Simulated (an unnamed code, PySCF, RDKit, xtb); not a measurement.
**C2H8AlBS: ranking a sample of isomers**

Which of a sample of isomers of C2H8AlBS is the most stable in the gas at 298.15 K, and what are its properties? The sample is small against all isomers, and the most stable one of this formula need not be in it.

The funnel: GFN2-xTB relaxations, single points with a density functional, relaxations at PBE-D3(BJ)/def2-SVP, harmonic vibrations (at GFN2-xTB), and a last energy at a higher level. All values are calculated.

## 1. Candidates

Isomers were taken from a list of plausible structures; this is a sample, not all of them. That gives 4 candidates.

| label | SMILES | spin |
| --- | --- | --- |
| c020 | [BH2][Al]([CH3])[CH2]S | singlet |
| c036 | B[C@@H](S)[AlH][CH3] | singlet |
| c335 | B[CH2][AlH][CH2]S | singlet |
| c522 | B[CH2][Al]([CH3])[SH] | singlet |

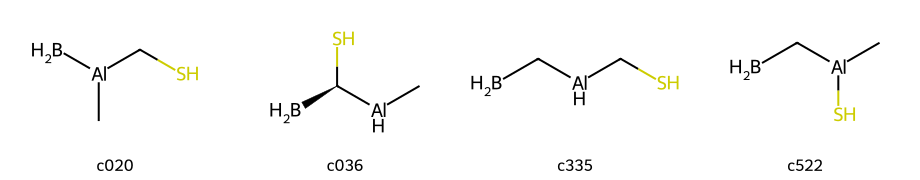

Structural formulas of the candidates.

Candidates are built by distance geometry, with a force field where one applies, in up to four conformers (letters a to d).

## 2. Cheap relaxation of all starts

All 15 starts are relaxed the same way. One of them, c335c (taken from a list of positional isomers, embedded by distance geometry and UFF), in full:

The input, start.xyz:

```xyz
13
c335c
C     -2.047193    -0.132386     0.110508
C     -0.880485    -2.782011    -1.779719
Al    -1.259413    -0.879233    -1.570947
B     -2.264847     1.443525    -0.014142
S      0.223763    -3.338391    -0.451149
H     -1.337556     2.102318    -0.125789
H     -3.322291     1.907328     0.064149
H     -3.062333    -0.641195     0.271340
H     -1.382652    -0.362906     0.945602
H     -0.891166     0.142227    -2.780252
H     -0.415441    -2.989896    -2.749926
H     -1.838994    -3.363479    -1.687471
H     -0.669743    -3.134103     0.562140
```

Run with:

```
$ xtb start.xyz --gfn 2 --opt
```

Standard output (excerpt; [...] marks lines left out):

```text
* xtb version 6.7.1
[...]
          :  # basis functions                  40          :
[...]
          :  # electrons                        28          :
[...]
          :  Hamiltonian                  GFN2-xTB          :
[...]
          :  net charge                          0          :
          :  unpaired electrons                  0          :
[...]
   *** convergence criteria satisfied after 14 iterations ***
[...]
   *** GEOMETRY OPTIMIZATION CONVERGED AFTER 45 ITERATIONS ***
[...]
   *** convergence criteria satisfied after 3 iterations ***
[...]
         ::                     SUMMARY                     ::
         :::::::::::::::::::::::::::::::::::::::::::::::::::::
         :: total energy             -13.868878033474 Eh    ::
         :: gradient norm              0.000636811998 Eh/a0 ::
         :: HOMO-LUMO gap              3.745907850292 eV    ::
         ::.................................................::
         :: SCC energy               -14.014259889817 Eh    ::
         :: -> isotropic ES            0.051312587983 Eh    ::
         :: -> anisotropic ES          0.003623457807 Eh    ::
         :: -> anisotropic XC          0.000395293499 Eh    ::
         :: -> dispersion             -0.007993760124 Eh    ::
         :: repulsion energy           0.145381856344 Eh    ::
         :: add. restraining           0.000000000000 Eh    ::
         :: total charge               0.000000000000 e     ::
         :::::::::::::::::::::::::::::::::::::::::::::::::::::
[...]
        14        2.0000           -0.3780576             -10.2875 (HOMO)
        15                         -0.2403980              -6.5416 (LUMO)
[...]
          | TOTAL ENERGY              -13.868878033474 Eh   |
          | GRADIENT NORM               0.000636811998 Eh/α |
          | HOMO-LUMO GAP               3.745907850292 eV   |
           -------------------------------------------------
[...]
```

## 3. Distinct minima at GFN2-xTB

15 of the 15 relaxations converged; 2 ended on a minimum already found. 13 distinct structures remain:

| label | start | SMILES after | spin | energy (kcal/mol) | note |
| --- | --- | --- | --- | --- | --- |
| c522a | drawn | B[CH2][Al]([CH3])[SH] | singlet | 0.0 |  |
| c522c | drawn | B[CH2][Al]([CH3])[SH] | singlet | 1.0 |  |
| c522b | drawn | B[CH2][Al]([CH3])[SH] | singlet | 2.0 |  |
| c036d | drawn | [BH2][CH]1[SH][AlH]1[CH3] ‡ | singlet | 19.1 | bonds changed |
| c036a | drawn | [BH2][CH]1[SH][AlH]1[CH3] ‡ | singlet | 21.3 | bonds changed |
| c036c | drawn | [CH3][AlH][CH]1[BH2][SH]1 ‡ | singlet | 22.4 | bonds changed |
| c335c | drawn | [BH2]1[CH2][AlH]12[CH2][SH]2 ‡ | singlet | 23.5 | bonds changed |
| c335a | drawn | [BH2][CH2][AlH]1[CH2][SH]1 ‡ | singlet | 23.5 | bonds changed |
| c335b | drawn | [BH2][CH2][AlH]1[CH2][SH]1 ‡ | singlet | 23.5 | bonds changed |
| c335d | drawn | [BH2][CH2][AlH]1[CH2][SH]1 ‡ | singlet | 24.2 | bonds changed |
| c020d | drawn | [BH2][Al]1([CH3])[CH2][SH]1 ‡ | singlet | 49.9 | bonds changed |
| c020a | drawn | [BH2][Al]1([CH3])[CH2][SH]1 ‡ | singlet | 50.5 | bonds changed |
| c020b | drawn | [BH2][Al]1([CH3])[CH2][SH]1 ‡ | singlet | 50.7 | bonds changed |

‡ marks the bonded skeleton alone, with all bonds drawn single: no Lewis structure was assigned that passes a check against the bond lengths.

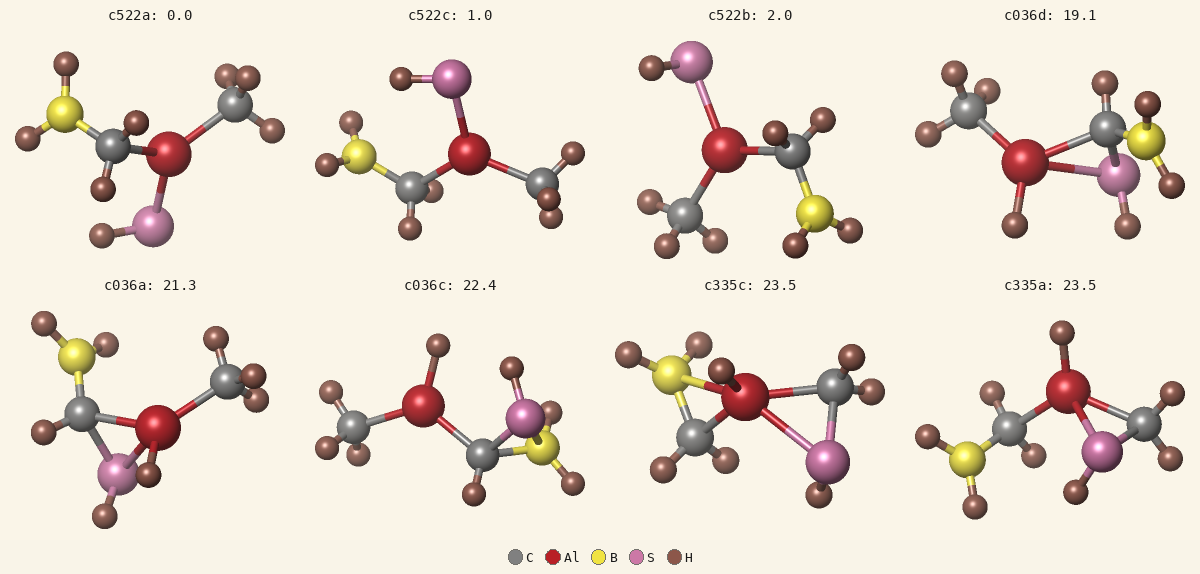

The 8 lowest minima that did not fall apart, with their GFN2-xTB energies in kcal/mol.

## 4. Single points on the low minima

A choice of the minima (the low ones first, few conformers of a pattern, up to a cap) and the lowest that fell apart get a single point at r2SCAN-D4/def2-SVP on the tight-binding geometry, and one at HF/STO-3G for comparison. The lowest singlets are also tried as triplets at the same geometry (label ending in t). Within 40 kcal/mol but not screened, among others: c522b, c335d. The first, c522a:

The input, input.yaml:

```yaml
crystal:
  periodic: [false, false, false]
  atoms:
    - {symbol: C, position_ang: [-0.430493, 1.610019, 1.439754]}
    - {symbol: C, position_ang: [-3.420428, 0.689708, -0.318683]}
    - {symbol: Al, position_ang: [-1.597433, 0.345345, 0.379998]}
    - {symbol: B, position_ang: [-0.734867, 1.129637, 2.861543]}
    - {symbol: S, position_ang: [-0.720531, -1.638703, -0.032168]}
    - {symbol: H, position_ang: [-1.659583, 1.560097, 3.442933]}
    - {symbol: H, position_ang: [-0.090571, 0.285447, 3.364920]}
    - {symbol: H, position_ang: [0.600672, 1.485160, 1.088143]}
    - {symbol: H, position_ang: [-0.792993, 2.607274, 1.176535]}
    - {symbol: H, position_ang: [-3.519193, 0.311218, -1.343145]}
    - {symbol: H, position_ang: [-3.686501, 1.751121, -0.336431]}
    - {symbol: H, position_ang: [-4.193071, 0.180194, 0.267533]}
    - {symbol: H, position_ang: [0.272702, -1.426102, 0.827818]}
basis:
  gaussian:
    orbitals: def2-SVP
hamiltonian:
  xc: r2scan
  dispersion: d4
scf:
  lower_state_search: off
output: {orbitals: {seedname: orbitals}}
```

Run with:

```
$ dft run input.yaml --threads 2 --pin off --max-ram 5220MiB --events-out events.jsonl --progress --plain --runs-dir runs
```

Standard output (excerpt; [...] marks lines left out):

```text
Warning: RAYON_NUM_THREADS=2 ignored (pool sized by the plan → 2); use --threads N
Functional definition: r2SCAN
  name "r2SCAN"
[...]
1332 factors; their error is unknown
[...]
mean field -20303.49671433 eV, -746.1397420472 hartree, gradient 5.5e-6 eV, S^2 0.000000; 0 other end points of the search recorded, 0 dependent functions left out
reference -20303.49672627 eV, -746.1397424860 hartree; 27, 27 occupied and 91, 91 virtual orbitals, 1332 factors
Total energy: -20303.56768595 eV, -746.1423502062 hartree
Checks for a lower state left out: stability, starts, cluster_reference, orbital_swaps, neighbouring_geometries, increment
```

Run time: 1.2 s. Hardware: 2 threads of Intel Xeon 6975P-C (Granite Rapids), shared host; peak memory 0.15 GiB.

Relative energies in kcal/mol, each column from its lowest structure that stays in one piece:

| label | SMILES | spin | GFN2-xTB | HF/STO-3G | r2SCAN-D4/def2-SVP |
| --- | --- | --- | --- | --- | --- |
| c522a | B[CH2][Al]([CH3])[SH] | singlet | 0.0 | 0.0 | 0.0 |
| c522c | B[CH2][Al]([CH3])[SH] | singlet | 1.0 | 0.8 | 1.1 |
| c036a | [BH2][CH]1[SH][AlH]1[CH3] ‡ | singlet | 21.3 | 36.1 | 35.7 |
| c036d | [BH2][CH]1[SH][AlH]1[CH3] ‡ | singlet | 19.1 | 35.0 | 35.8 |
| c335b | [BH2][CH2][AlH]1[CH2][SH]1 ‡ | singlet | 23.5 | 42.1 | 39.1 |
| c335a | [BH2][CH2][AlH]1[CH2][SH]1 ‡ | singlet | 23.5 | 42.7 | 40.2 |
| c036c | [CH3][AlH][CH]1[BH2][SH]1 ‡ | singlet | 22.4 | 33.5 | 41.3 |
| c335c | [BH2]1[CH2][AlH]12[CH2][SH]2 ‡ | singlet | 23.5 | 45.8 | 43.0 |
| c522at | B[CH2][Al]([CH3])[SH] | triplet | – | – | 94.5 |
| c036at | [BH2][CH]1[SH][AlH]1[CH3] ‡ | triplet | – | – | 132.4 |

‡ marks the bonded skeleton alone, with all bonds drawn single: no Lewis structure was assigned that passes a check against the bond lengths.

Measured from c522a, GFN2-xTB misplaces c335c by 20 kcal/mol against r2SCAN-D4/def2-SVP, so minima dropped on its energies alone could hide the lowest isomer.

## 5. A second chance for lost patterns

Some ordinary bonding patterns rearranged or fell apart under GFN2-xTB. Their starts are relaxed at r2SCAN-D4/def2-SVP instead (label ending in r). The first, c020ar:

The input, input.yaml:

```yaml
crystal:
  periodic: [false, false, false]
  atoms:
    - symbol: C
      position_ang: [-2.449459, 1.997530, 2.805209]
    - symbol: C
      position_ang: [0.076357, 0.952072, 0.752744]
    - symbol: Al
      position_ang: [-1.878038, 1.321918, 1.081393]
    - symbol: B
      position_ang: [-3.251452, 0.938450, -0.456407]
    - symbol: S
      position_ang: [0.288990, -0.795582, 0.354066]
    - symbol: H
      position_ang: [-4.408489, 1.128872, -0.263271]
    - symbol: H
      position_ang: [-2.846120, 0.504921, -1.486924]
    - symbol: H
      position_ang: [-1.637113, 2.107972, 3.505371]
    - symbol: H
      position_ang: [-3.180922, 1.281226, 3.256256]
    - symbol: H
      position_ang: [-2.933561, 3.018483, 2.708782]
    - symbol: H
      position_ang: [0.395148, 1.560145, -0.093228]
    - symbol: H
      position_ang: [0.629572, 1.226455, 1.641660]
    - symbol: H
      position_ang: [1.667898, -0.655769, 0.217320]
basis:
  gaussian:
    orbitals: def2-SVP
hamiltonian:
  xc: {name: r2SCAN}
  dispersion: d4
scf:
  lower_state_search: off
relax:
  f_tol: 0.01
output: {orbitals: {seedname: orbitals}}
```

Run with:

```
$ dft run input.yaml --threads 2 --pin off --max-ram 5220MiB --events-out events.jsonl --progress --plain --runs-dir runs
```

Standard output (excerpt; [...] marks lines left out):

```text
Warning: RAYON_NUM_THREADS=2 ignored (pool sized by the plan → 2); use --threads N
[...]
[... 2 set-up lines as earlier in the session ...]
[...]
1332 factors; their error is unknown
[...]
mean field -20300.40147152 eV, -746.0259939721 hartree, gradient 4.7e-6 eV, S^2 0.000000; 0 other end points of the search recorded, 0 dependent functions left out
[...]
reference -20300.40148411 eV, -746.0259944347 hartree; 27, 27 occupied and 91, 91 virtual orbitals, 1332 factors
[...]
Atom 9 at    -3.447089     2.466517     3.158088 Å, force     0.007018    -0.002824     0.001234 eV/Å
Atom 10 at     0.514659     1.921631     0.303075 Å, force    -0.000374    -0.000874    -0.000586 eV/Å
Atom 11 at     0.823235     0.551657     1.373100 Å, force    -0.000184     0.000092     0.001296 eV/Å
Atom 12 at    -0.554981    -1.192270     0.066154 Å, force     0.000642    -0.001579     0.000263 eV/Å
Dipole moment:     0.532674    -0.091686     0.367067 e Å
Checks for a lower state left out: stability, starts, cluster_reference, orbital_swaps, neighbouring_geometries, increment
```

It took 1.9 min on 2 threads of Intel Xeon 6975P-C (Granite Rapids), shared host; peak memory 0.17 GiB.

Energies at r2SCAN-D4/def2-SVP after that relaxation, from the lowest structure of the screen (which was not relaxed at this level):

| label | SMILES | spin | energy (kcal/mol) |
| --- | --- | --- | --- |
| c020ar | [CH3][Al]1[BH2][SH][CH2]1 ‡ | singlet | 48.8 |

‡ marks the bonded skeleton alone, with all bonds drawn single: no Lewis structure was assigned that passes a check against the bond lengths.

## 6. Refinement at PBE-D3(BJ)/def2-SVP

3 candidates are relaxed at PBE-D3(BJ)/def2-SVP (chosen among the lowest in one piece, one conformer a pattern). The first, c522a:

The input, input.yaml:

```yaml
crystal:
  periodic: [false, false, false]
  atoms:
    - {symbol: C, position_ang: [-0.430493, 1.610019, 1.439754]}
    - {symbol: C, position_ang: [-3.420428, 0.689708, -0.318683]}
    - {symbol: Al, position_ang: [-1.597433, 0.345345, 0.379998]}
    - {symbol: B, position_ang: [-0.734867, 1.129637, 2.861543]}
    - {symbol: S, position_ang: [-0.720531, -1.638703, -0.032168]}
    - {symbol: H, position_ang: [-1.659583, 1.560097, 3.442933]}
    - {symbol: H, position_ang: [-0.090571, 0.285447, 3.364920]}
    - {symbol: H, position_ang: [0.600672, 1.485160, 1.088143]}
    - {symbol: H, position_ang: [-0.792993, 2.607274, 1.176535]}
    - {symbol: H, position_ang: [-3.519193, 0.311218, -1.343145]}
    - {symbol: H, position_ang: [-3.686501, 1.751121, -0.336431]}
    - {symbol: H, position_ang: [-4.193071, 0.180194, 0.267533]}
    - {symbol: H, position_ang: [0.272702, -1.426102, 0.827818]}
basis:
  gaussian:
    orbitals: def2-SVP
hamiltonian:
  xc: {name: PBE}
  dispersion: d3bj
scf:
  lower_state_search: "off"
relax:
  f_tol: 0.006
```

Run with:

```
$ dft run input.yaml --threads 2 --pin off --max-ram 5220MiB --events-out events.jsonl --progress --plain --runs-dir runs
```

Standard output (excerpt; [...] marks lines left out):

```text
Warning: RAYON_NUM_THREADS=2 ignored (pool sized by the plan → 2); use --threads N
[...]
Functional definition: PBE
  name "PBE"
[...]
1332 factors; their error is unknown
[...]
mean field -20293.77491925 eV, -745.7824726678 hartree, gradient 3.5e-6 eV, S^2 0.000000; 0 other end points of the search recorded, 0 dependent functions left out
[...]
reference -20293.77496111 eV, -745.7824742062 hartree; 27, 27 occupied and 91, 91 virtual orbitals, 1332 factors
[...]
Atom 9 at    -3.741525    -0.077132    -0.981823 Å, force    -0.000094    -0.000268    -0.000089 eV/Å
Atom 10 at    -3.258770     1.650811    -1.057355 Å, force     0.000348    -0.000693     0.000546 eV/Å
Atom 11 at    -4.073928     1.021638     0.398152 Å, force     0.000088    -0.000306    -0.000460 eV/Å
Atom 12 at     0.324466    -1.416227     0.932955 Å, force    -0.000319    -0.000055     0.000230 eV/Å
Dipole moment:    -0.063875     0.286094    -0.240004 e Å
Checks for a lower state left out: stability, starts, cluster_reference, orbital_swaps, neighbouring_geometries, increment
```

It took 33 s on 2 threads of Intel Xeon 6975P-C (Granite Rapids), shared host; peak memory 0.16 GiB.

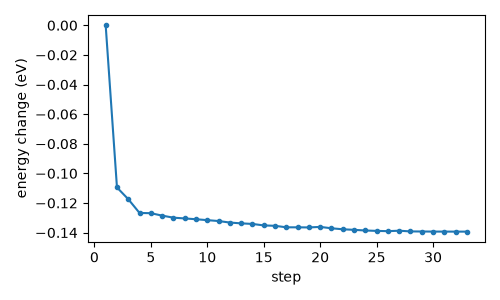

Energy along the run, all evaluated steps.

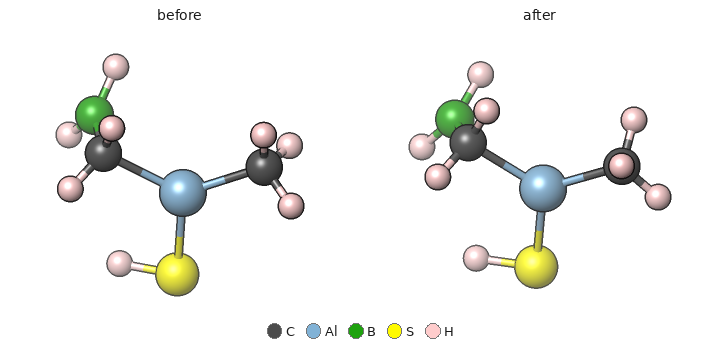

Before and after, at one scale.

After the run. Bond lengths: C1–Al3 2.011 Å, C2–Al3 1.954 Å, C1–B4 1.517 Å, Al3–S5 2.202 Å, B4–H6 1.223 Å, B4–H7 1.221 Å, C1–H8 1.110 Å, C1–H9 1.109 Å, C2–H10 1.108 Å, C2–H11 1.111 Å, C2–H12 1.111 Å, S5–H13 1.363 Å. Some angles: C1–Al3–C2 121.6°, C1–Al3–S5 119.3°, C2–Al3–S5 119.1°, Al3–C1–B4 96.5°, Al3–C1–H8 104.7°, Al3–C1–H9 100.3°, B4–C1–H8 118.7°, B4–C1–H9 118.6°, Al3–C2–H10 112.5°, Al3–C2–H11 111.5°.

## 7. The relaxed candidates

| label | spin | r2SCAN-D4/def2-SVP (kcal/mol) | PBE-D3(BJ)/def2-SVP, relaxed (kcal/mol) | time |
| --- | --- | --- | --- | --- |
| c522a | singlet | 0.0 | 0.0 | 33 s |
| c036a | singlet | 35.7 | 30.7 | 27 s |
| c335b | singlet | 39.1 | 35.9 | 11 s |

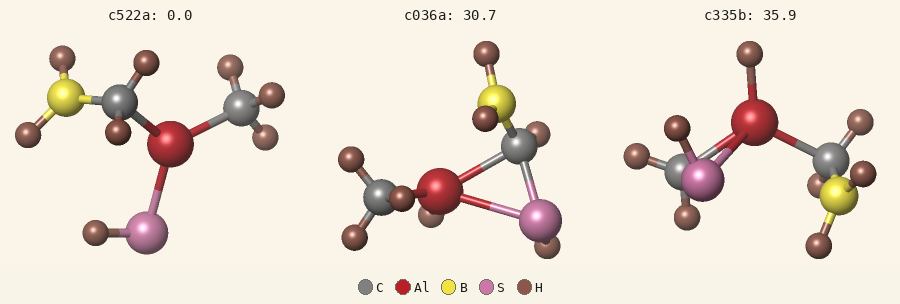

The relaxed structures, with energies at PBE-D3(BJ)/def2-SVP in kcal/mol.

## 8. Are they minima? Harmonic frequencies

The lowest few in one piece go on as finalists. In this search the thermal terms come from GFN2-xTB at its own nearest minimum. The first, c522a:

The input, start.xyz:

```xyz
13
c522a
C     -0.589558     1.700248     1.502063
C     -3.333071     0.766314    -0.389863
Al    -1.609476     0.340598     0.427123
B     -0.662463     0.961815     2.825405
S     -0.743759    -1.661026     0.122449
H     -1.662249     1.038934     3.525761
H      0.218732     0.189647     3.167944
H      0.392008     1.782760     0.991385
H     -1.232696     2.592035     1.354554
H     -3.741525    -0.077132    -0.981823
H     -3.258770     1.650811    -1.057355
H     -4.073928     1.021638     0.398152
H      0.324466    -1.416227     0.932955
```

Run with:

```
$ xtb start.xyz --gfn 2 --ohess tight
```

Standard output (excerpt; [...] marks lines left out):

```text
[...]
         ::                     SUMMARY                     ::
         :::::::::::::::::::::::::::::::::::::::::::::::::::::
         :: total energy             -13.906294756164 Eh    ::
         :: gradient norm              0.000288318436 Eh/a0 ::
         :: HOMO-LUMO gap              4.030856748756 eV    ::
         ::.................................................::
         :: SCC energy               -14.063847344930 Eh    ::
         :: -> isotropic ES            0.053338892303 Eh    ::
         :: -> anisotropic ES          0.003467840624 Eh    ::
         :: -> anisotropic XC          0.001098434827 Eh    ::
         :: -> dispersion             -0.007170219820 Eh    ::
         :: repulsion energy           0.157552588766 Eh    ::
         :: add. restraining           0.000000000000 Eh    ::
         :: total charge              -0.000000000000 e     ::
         :::::::::::::::::::::::::::::::::::::::::::::::::::::
[...]
          | TOTAL ENERGY              -13.906294756161 Eh   |
          | TOTAL ENTHALPY            -13.807696983437 Eh   |
          | TOTAL FREE ENERGY         -13.853851221754 Eh   |
          | GRADIENT NORM               0.000288333750 Eh/α |
[...]
```

## 9. Zero-point energy and free-energy terms

As xtb prints them, at 298.15 K, with its own treatment of low modes:

| label | SMILES | spin | lowest mode (cm⁻¹) | zero-point (kcal/mol) | G − E (kcal/mol) |
| --- | --- | --- | --- | --- | --- |
| c522a | B[CH2][Al]([CH3])[SH] | singlet | 24 | 55.0 | 32.9 |
| c036a | [BH2][CH]1[SH][AlH]1[CH3] ‡ | singlet | 25 | 53.2 | 32.1 |
| c335b | [BH2][CH2][AlH]1[CH2][SH]1 ‡ | singlet | 52 | 53.6 | 32.4 |

‡ marks the bonded skeleton alone, with all bonds drawn single: no Lewis structure was assigned that passes a check against the bond lengths.

## 10. The final energy

Each finalist gets a single point at CCSD(T)/def2-SVP + MP2/def2-TZVPP - MP2/def2-SVP.

c522a, CCSD(T)/def2-SVP:

The input, input.yaml:

```yaml
crystal:
  periodic: [false, false, false]
  atoms:
    - {symbol: C, position_ang: [-0.589558, 1.700248, 1.502063]}
    - {symbol: C, position_ang: [-3.333071, 0.766314, -0.389863]}
    - {symbol: Al, position_ang: [-1.609476, 0.340598, 0.427123]}
    - {symbol: B, position_ang: [-0.662463, 0.961815, 2.825405]}
    - {symbol: S, position_ang: [-0.743759, -1.661026, 0.122449]}
    - {symbol: H, position_ang: [-1.662249, 1.038934, 3.525761]}
    - {symbol: H, position_ang: [0.218732, 0.189647, 3.167944]}
    - {symbol: H, position_ang: [0.392008, 1.782760, 0.991385]}
    - {symbol: H, position_ang: [-1.232696, 2.592035, 1.354554]}
    - {symbol: H, position_ang: [-3.741525, -0.077132, -0.981823]}
    - {symbol: H, position_ang: [-3.258770, 1.650811, -1.057355]}
    - {symbol: H, position_ang: [-4.073928, 1.021638, 0.398152]}
    - {symbol: H, position_ang: [0.324466, -1.416227, 0.932955]}
basis:
  gaussian: {orbitals: def2-SVP}
correlation: {method: ccsd_t, frozen_orbitals: {S: 5, Al: 5, H: 0, B: 1, C: 1}}
```

Run with:

```
$ dft run input.yaml --threads 2 --pin off --max-ram 5220MiB --events-out events.jsonl --progress --plain --runs-dir runs
```

Standard output (excerpt; [...] marks lines left out):

```text
Warning: RAYON_NUM_THREADS=2 ignored (pool sized by the plan → 2); use --threads N
Functional definition: HF
  name "HF"
[...]
1171 factors; integrals over basis functions are off by at most 1.3e-3 eV
[...]
mean field -20253.42202643 eV, -744.2995312088 hartree, gradient 1.0e-6 eV, S^2 0.000000; 0 other end points of the search recorded, 0 dependent functions left out
13 core orbitals not correlated: weight in the atoms' cores, before any rotation towards them, 1.000 or more for the frozen orbitals, at most 0.000 for the correlated occupied ones
reference -20253.42202643 eV, -744.2995312088 hartree; 14, 14 occupied and 91, 91 virtual orbitals, 1171 factors
second order -15.52266889 eV of doubles, -0.00000000 eV of singles
cycle   1  -16.81280927 eV  change    -1.3e0 eV  update   9.1e-2
[...]
cycle   9  -17.36046973 eV  change    3.6e-6 eV  update   3.1e-5
perturbative correction -0.53025322 eV, -0.0194864463 hartree
Total energy: -20271.31274938 eV, -744.9570031503 hartree
```

Run time: 4.5 s. Hardware: 2 threads of Intel Xeon 6975P-C (Granite Rapids), shared host; peak memory 0.67 GiB.

(Continued in part 2 of 2.)
